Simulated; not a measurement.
## Single-point calculation, with input and output: Cs8Sn8AlI24 (part 1 of 2)

Cs8Sn8AlI24 (defect cell, 41 atoms in the cell), computed with DFT, r2SCAN, PAW, plane waves.

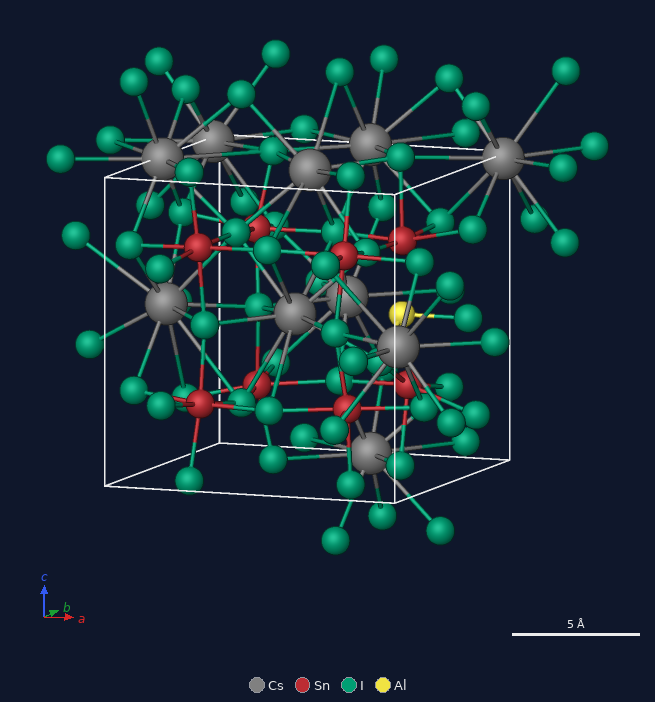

Fig. 1: The structure (ball-and-stick view of the cell of the calculation, seen slightly off an axis; bonded neighbours outside the cell are drawn too). An atom can appear more than once, as a periodic image.

Input
```yaml
crystal:
  lattice:
    - [12.314462, 0.000000, 0.000000]
    - [0.000000, 12.314462, 0.000000]
    - [0.000000, 0.000000, 12.314462]
  atoms:
    - { symbol: Cs, position: [0.999965, 0.944163, 0.985081] }
    - { symbol: Cs, position: [0.981940, 0.076754, 0.494257] }
    - { symbol: Cs, position: [0.016852, 0.461647, 0.996749] }
    - { symbol: Cs, position: [0.017408, 0.491944, 0.522988] }
    - { symbol: Cs, position: [0.527235, 0.982174, 0.998374] }
    - { symbol: Cs, position: [0.442998, 0.992068, 0.499684] }
    - { symbol: Cs, position: [0.499867, 0.526566, 0.978001] }
    - { symbol: Cs, position: [0.468487, 0.473849, 0.517710], spin: 0.5 }
    - { symbol: Sn, position: [0.235903, 0.237297, 0.246388] }
    - { symbol: Sn, position: [0.232521, 0.229834, 0.754259] }
    - { symbol: Sn, position: [0.234139, 0.736147, 0.238905] }
    - { symbol: Sn, position: [0.232304, 0.733393, 0.745611] }
    - { symbol: Sn, position: [0.734039, 0.258956, 0.254579] }
    - { symbol: Sn, position: [0.730076, 0.239309, 0.753546] }
    - { symbol: Sn, position: [0.739033, 0.775256, 0.261984] }
    - { symbol: Sn, position: [0.734027, 0.738776, 0.732767] }
    - { symbol: I, position: [0.211682, 0.203198, 0.000312] }
    - { symbol: I, position: [0.243698, 0.255360, 0.499917] }
    - { symbol: I, position: [0.276338, 0.768391, 0.994171] }
    - { symbol: I, position: [0.251632, 0.704580, 0.495893] }
    - { symbol: I, position: [0.734207, 0.287954, 0.004913] }
    - { symbol: I, position: [0.706898, 0.222844, 0.504183] }
    - { symbol: I, position: [0.728195, 0.735430, 0.003916] }
    - { symbol: I, position: [0.942921, 0.784851, 0.486639] }
    - { symbol: I, position: [0.984477, 0.295144, 0.267942] }
    - { symbol: I, position: [0.980563, 0.267127, 0.742745] }
    - { symbol: I, position: [0.001125, 0.704080, 0.187709] }
    - { symbol: I, position: [0.993952, 0.693893, 0.789538] }
    - { symbol: I, position: [0.484868, 0.207804, 0.241442] }
    - { symbol: I, position: [0.480220, 0.205376, 0.762107] }
    - { symbol: I, position: [0.497820, 0.789796, 0.258857] }
    - { symbol: I, position: [0.491937, 0.767954, 0.743074] }
    - { symbol: I, position: [0.198831, 0.988464, 0.273248] }
    - { symbol: I, position: [0.197379, 0.982774, 0.717704] }
    - { symbol: I, position: [0.278490, 0.487191, 0.217213] }
    - { symbol: I, position: [0.262442, 0.481058, 0.770051] }
    - { symbol: I, position: [0.782463, 0.022933, 0.221646] }
    - { symbol: I, position: [0.764997, 0.990882, 0.758956] }
    - { symbol: I, position: [0.735763, 0.536986, 0.369437] }
    - { symbol: I, position: [0.706192, 0.491874, 0.727176] }
    - { symbol: Al, position: [0.732596, 0.738015, 0.494071], spin: 0.5 }
  symmetry: { detect: false }
kpoints:
  mp_grid: { grid: [1, 1, 1], shift: [0.25, 0.25, 0.25] }
hamiltonian:
  xc: r2scan
magnetization:
  spin_polarized: true
scf:
  occupations: { method: fermi_dirac, width: 0.01 }
output:
  forces: true
  eigenvalues: true
  populations: true
  eigenstates: { kpoints: [[0.25, 0.25, 0.25]], e_range: [-6.0, 6.0], localisation: true }
```

Launched with:
```bash
dft run in.yaml --threads 4 --pin off --max-ram 61750MiB --runs-dir r --events-out ev --progress --plain --backend cuda --devices 0, --max-vram 37GiB
```

Output
```
Pseudopotentials: kind: paw
Functional definition: r2SCAN
  parameter k0 = 0.174
  parameter k1 = 0.065
  parameter a1 = 4.9479
  exchange = r2scan_x(k0 = k0, k1 = k1, a1 = a1)
  correlation = r2scan_c
Crystal: 41 atoms, lattice volume = 1867.439 Å³
Basis set: ecut = 500 eV, 47401 PW (Γ), exchange–correlation on 360×360×360 points (64 copies of the dense FFT grid, shifted against one another)
Bands: 358, of which v1, the nominal top of the filled ones, is band 298 counted from 1 (297 counted from 0)
Symmetry: 1 space group operations
k-points: 1
Non-local potential: Cs, projectors of the file, l = 0: 3, l = 1: 2, l = 2: 2, l = 3: 2
Non-local potential: Sn, projectors of the file, l = 0: 2, l = 1: 2, l = 2: 2, l = 3: 2
Non-local potential: I, projectors of the file, l = 0: 2, l = 1: 2, l = 2: 2, l = 3: 2
Non-local potential: Al, projectors of the file, l = 0: 2, l = 1: 2, l = 2: 1
PAW form: soft (Blöchl's): semilocal exchange-correlation on the pseudo side does not see the compensation charge
PAW frozen core: Cs, regenerated for the run's functional (the file was generated under x = pbe(κ = 0.804, μ = 0.2195149727645171), c = pbe(β = 0.06672455060314922))
PAW frozen core: Sn, regenerated for the run's functional (the file was generated under x = pbe(κ = 0.804, μ = 0.2195149727645171), c = pbe(β = 0.06672455060314922))
PAW frozen core: I, regenerated for the run's functional (the file was generated under x = pbe(κ = 0.804, μ = 0.2195149727645171), c = pbe(β = 0.06672455060314922))
PAW frozen core: Al, regenerated for the run's functional (the file was generated under x = pbe(κ = 0.804, μ = 0.2195149727645171), c = pbe(β = 0.06672455060314922))
PAW one-centre angular grid: Cs, 302 points (default); XC on 160 Gauss nodes
PAW one-centre angular grid: Sn, 590 points (default); XC on 249 of its mesh's 2787 points in the sphere
PAW one-centre angular grid: I, 590 points (default); XC on 160 Gauss nodes
PAW one-centre angular grid: Al, 302 points (default); XC on 160 Gauss nodes
Initial density: superposition of atomic densities (chi_scale 0.1, normalization cell, long waves kept (reshape's long-wave potential 0.08 eV rms))
Starting moments: Σ|m| = 1 μB on 2 of 41 sites
Initial wavefunctions: pseudopotential atomic-orbital guess
Functional: x = r2scan, c = r2scan; τ floored in thin density (d = 2e-4 eV/Å³)
SCF iter   1: F=—  HF=-275060.516383 eV  |F-HF|=—  |Δ(HF+E_count)|=         —  Δρ=1.20e-2 (↑1.14e-2 ↓1.20e-2)  dr2=2.69e1  dr2_τ=2.22e-2  dr2_m=5.07e-2  M=0.999 μB ∫|m|=1.063 μB  β_m=0.30  ethr=3.10e-3  ⟨swp⟩=7.0  Hψ=3016  notcnv=0  defer=66
preconditioner: auto → Resta (q_TF=auto, 2.255 Å⁻¹)  ε∞=3.0  [insulator: Δε(μ)=0.154 eV  Ē_g=9.832 eV  σ=0.010 eV  W_gap=1.00  n_scr=364 (ndim 8)  ℏωp=13.8 eV  f_vac=0.086  D(μ)=0.09/eV (n_scr^D=0)  ε∞_Penn≈3.0]
spin=Collinear: Resta preconditioning applied to the charge; magnetization (m = ρ↑ − ρ↓) channel mixes plain (no charge-response kernel on spin).
SCF iter   2: F=—  HF=-275055.047189 eV  |F-HF|=—  |Δ(HF+E_count)|=    5.47e0  Δρ=8.03e-3 (↑7.63e-3 ↓8.03e-3)  dr2=1.26e1  dr2_τ=7.11e-3  dr2_m=2.79e-2  M=1.000 μB ∫|m|=1.054 μB  β_m=0.30  ethr=3.10e-3  ⟨swp⟩=3.0  Hψ=844  notcnv=0  defer=108  κ⁻¹=1.0e0(r=1)
SCF iter   3: F=—  HF=-275050.435491 eV  |F-HF|=—  |Δ(HF+E_count)|=    4.61e0  Δρ=2.59e-3 (↑2.48e-3 ↓2.59e-3)  dr2=1.45e0  dr2_τ=5.23e-3  dr2_m=1.56e-2  M=1.000 μB ∫|m|=1.050 μB  β_m=0.30  ethr=2.12e-3  ⟨swp⟩=7.0  Hψ=1831  notcnv=0  defer=104  κ⁻¹=7.5e-3(r=2)
SCF iter   4: F=—  HF=-275050.002780 eV  |F-HF|=—  |Δ(HF+E_count)|=   4.33e-1  Δρ=1.38e-3 (↑1.38e-3 ↓1.35e-3)  dr2=1.81e-1  dr2_τ=1.46e-3  dr2_m=8.46e-3  M=1.000 μB ∫|m|=1.055 μB  β_m=0.30  ethr=2.43e-4  ⟨swp⟩=5.0  Hψ=1013  notcnv=0  defer=104  κ⁻¹=1.1e-3(r=3)
SCF iter   5: F=—  HF=-275050.017213 eV  |F-HF|=—  |Δ(HF+E_count)|=   1.44e-2  Δρ=8.77e-4 (↑8.77e-4 ↓8.28e-4)  dr2=4.28e-2  dr2_τ=3.17e-4  dr2_m=4.83e-3  M=1.000 μB ∫|m|=1.062 μB  β_m=0.30  ethr=3.04e-5  ⟨swp⟩=3.0  Hψ=1116  notcnv=0  defer=104  κ⁻¹=3.8e-4(r=4)
SCF iter   6: F=—  HF=-275050.042335 eV  |F-HF|=—  |Δ(HF+E_count)|=   2.51e-2  Δρ=4.88e-4 (↑4.88e-4 ↓4.55e-4)  dr2=5.30e-3  dr2_τ=5.16e-5  dr2_m=2.85e-3  M=1.000 μB ∫|m|=1.066 μB  β_m=0.30  ethr=7.19e-6  ⟨swp⟩=4.5  Hψ=948  notcnv=0  defer=104  κ⁻¹=5.6e-5(r=5)
SCF iter   7: F=—  HF=-275050.054231 eV  |F-HF|=—  |Δ(HF+E_count)|=   1.19e-2  Δρ=3.34e-4 (↑3.19e-4 ↓3.34e-4)  dr2=4.69e-4  dr2_τ=1.65e-5  dr2_m=1.72e-3  M=1.000 μB ∫|m|=1.071 μB  β_m=1.20  ethr=8.91e-7  ⟨swp⟩=3.5  Hψ=1091  notcnv=0  defer=104
Mixer restart at iter 7: flushing history
spin-set hold released at iteration 7 (site moments contracting): the magnetisation degrees of freedom join the quasi-Newton model from the next iteration; the mixer history was flushed
SCF iter   8: F=—  HF=-275050.061374 eV  |F-HF|=—  |Δ(HF+E_count)|=   7.14e-3  Δρ=1.31e-4 (↑8.89e-5 ↓1.31e-4)  dr2=4.44e-4  dr2_τ=5.51e-6  dr2_m=1.37e-4  M=1.000 μB ∫|m|=1.099 μB  β_m=1.20  ethr=7.88e-8  ⟨swp⟩=5.5  Hψ=1504  notcnv=0  defer=104  κ⁻¹=1.0e0(r=1)
SCF iter   9: F=—  HF=-275050.061768 eV  |F-HF|=—  |Δ(HF+E_count)|=   3.94e-4  Δρ=7.60e-5 (↑5.04e-5 ↓7.60e-5)  dr2=3.16e-4  dr2_τ=2.21e-6  dr2_m=1.99e-5  M=1.000 μB ∫|m|=1.111 μB  β_m=1.20  ethr=7.46e-8  ⟨swp⟩=4.0  Hψ=1071  notcnv=0  defer=104  κ⁻¹=5.7e-2(r=2)
SCF iter  10: F=—  HF=-275050.062218 eV  |F-HF|=—  |Δ(HF+E_count)|=   4.50e-4  Δρ=3.57e-5 (↑3.57e-5 ↓3.32e-5)  dr2=1.19e-4  dr2_τ=5.79e-7  dr2_m=1.47e-6  M=1.000 μB ∫|m|=1.121 μB  β_m=1.20  ethr=5.31e-8  ⟨swp⟩=4.0  Hψ=1065  notcnv=0  defer=104  κ⁻¹=2.2e-2(r=3)
SCF iter  11: F=—  HF=-275050.062320 eV  |F-HF|=—  |Δ(HF+E_count)|=   1.02e-4  Δρ=1.59e-5 (↑1.59e-5 ↓1.27e-5)  dr2=2.15e-5  dr2_τ=6.84e-8  dr2_m=5.64e-7  M=1.000 μB ∫|m|=1.122 μB  β_m=1.20  ethr=2.00e-8  ⟨swp⟩=3.0  Hψ=1060  notcnv=0  defer=104  κ⁻¹=4.2e-3(r=4)
SCF iter  12: F=—  HF=-275050.066028 eV  |F-HF|=—  |Δ(HF+E_count)|=   3.71e-3  Δρ=6.15e-6 (↑6.15e-6 ↓6.09e-6)  dr2=4.90e-6  dr2_τ=1.39e-8  dr2_m=3.93e-8  M=1.000 μB ∫|m|=1.121 μB  β_m=1.20  ethr=3.62e-9  ⟨swp⟩=3.5  Hψ=1093  notcnv=0  defer=104  κ⁻¹=1.3e-3(r=5)
SCF iter  13: F=—  HF=-275050.066032 eV  |F-HF|=—  |Δ(HF+E_count)|=   4.18e-6  Δρ=3.05e-6 (↑3.05e-6 ↓2.88e-6)  dr2=1.21e-6  dr2_τ=3.24e-9  dr2_m=1.17e-8  M=1.000 μB ∫|m|=1.121 μB  β_m=1.20  ethr=8.23e-10  ⟨swp⟩=3.0  Hψ=977  notcnv=0  defer=104  κ⁻¹=2.1e-4(r=6)
SCF iter  14: F=—  HF=-275050.066033 eV  |F-HF|=—  |Δ(HF+E_count)|=   9.88e-7  Δρ=1.60e-6 (↑1.30e-6 ↓1.60e-6)  dr2=2.28e-7  dr2_τ=1.36e-9  dr2_m=7.24e-9  M=1.000 μB ∫|m|=1.121 μB  β_m=1.20  ethr=2.03e-10  ⟨swp⟩=3.0  Hψ=1056  notcnv=0  defer=104  κ⁻¹=7.0e-5(r=7)
SCF iter  15: F=—  HF=-275050.066033 eV  |F-HF|=—  |Δ(HF+E_count)|=   3.08e-7  Δρ=7.96e-7 (↑6.60e-7 ↓7.96e-7)  dr2=5.83e-8  dr2_τ=1.94e-10  dr2_m=1.29e-9  M=1.000 μB ∫|m|=1.121 μB  β_m=1.20  ethr=1.68e-11  ⟨swp⟩=19.0  Hψ=4386  notcnv=0  κ⁻¹=1.4e-5(r=8)
SCF iter  16: F=-275050.066033 eV  HF=-275050.066033 eV  |F-HF|=1.65e-8  |Δ(HF+E_count)|=   7.54e-8  Δρ=3.97e-7 (↑3.87e-7 ↓3.97e-7)  dr2=2.09e-8  dr2_τ=5.68e-11  dr2_m=1.30e-10  M=1.000 μB ∫|m|=1.121 μB  ethr=9.81e-12  ⟨swp⟩=5.0  Hψ=1780  notcnv=0
SCF 1 converged in 16 iterations: F = -275050.066033 eV  dr2 = 2.09e-8
  greatest PAW one-centre occupation: 0.999 electrons in one spin orbital (limit 2), on the I atom at site 22 (counted from 0), in its partial waves of l = 2
```

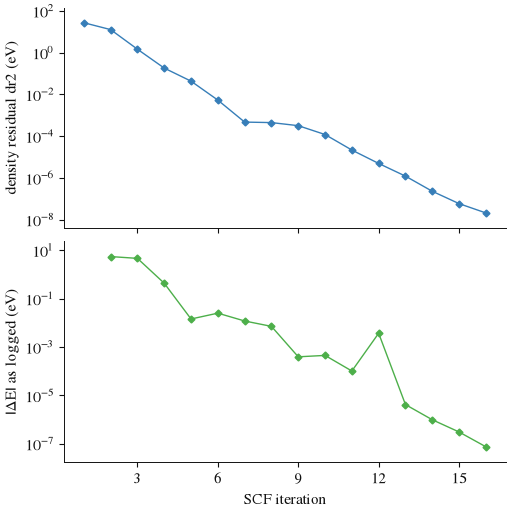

Fig. 2: Convergence of the self-consistent field: density residual dr2 and size of the energy change against the SCF iteration. The residual falls at every step.

```
this state was not tested for a lower state beside it, because the mixer in use, unlike msr1, does not test its closes by its own steps (another_mixer; see scf.mixing.algorithm and scf.lower_state_search)
NSCF: frozen V_eff on 1 k-points
SCF converged after 16 iterations
Magnetization: 1.0000 μB (298.0000 up, 297.0000 down)
Absolute magnetization: 1.1292 μB (∫|ρ↑−ρ↓|, with the PAW one-centre terms)
Spin contamination: 0.0090 ħ² per cell (⟨S²⟩ above its minimum at these occupations)
Per-site moments (μB) at R_I (Å): [(-6.818937283243975e-5, 1.5958660273757972), (0.0002541592278219813, 1.4964731531101725), (0.0002633685340580767, 1.5696799469043752), (0.0001684646459817367, 1.5463047501025173), (0.00020662630180595822, 1.6167405795428267), (0.00025914759513344566, 1.6216713131160503), (0.00027944492811579256, 1.5774085956773323), (0.00019412575627540687, 1.5853891061314505), (
Free energy (F): -275050.066033 eV
Harris-Foulkes:  -275050.066033 eV  (|F-HF|=1.65e-8)
Internal energy: -275050.066033 eV  (E = F + TS)
E sigma→0 (E₀):  -275050.066033 eV
Fermi energy:    5.653358 eV
--- Per-component energies (eV) ---
  E_band       = -11695.649423
  E_kinetic    = 7162.303481
  E_local      = -68734.620960  (includes V_loc(G=0)·N_el)
  E_nonlocal   = -2197.457121
  E_hartree    = 35187.295925
  E_xc         = -7244.334217
  E_vxc        = -5328.327622  (∫ρ·V_xc dr)
  E_paw        = -190587.637608  (= ΣΔE_a)
  E_vpaw       = -13277.679471  (= ΣTr[D̂ρ^β])
  E_aug_tail   = -0.000734  (compensation charges beyond the density's cutoff)
  E_vtau       = 305.545668  (kinetic-family band-sum trace: ∫τ·v_τ [+ j·A + Jᵃ·Aᵃ] dr)
  E_ewald      = -48643.589556
  E_core_change = 7.974757  (= ΣΔE_core)
  E_smearing   = -0.000000  (= −TS)
  E_closure    = 0.000000  (closes the sum)
  Σ components = -275050.066033   (vs F -275050.066033, Δ=0.00e0)
```

The r2SCAN single point behind this (41 atoms in its input) took 24 s on one NVIDIA H100 GPU, with 4 threads of AMD EPYC 7R13. The host was shared, and the program was a development build.
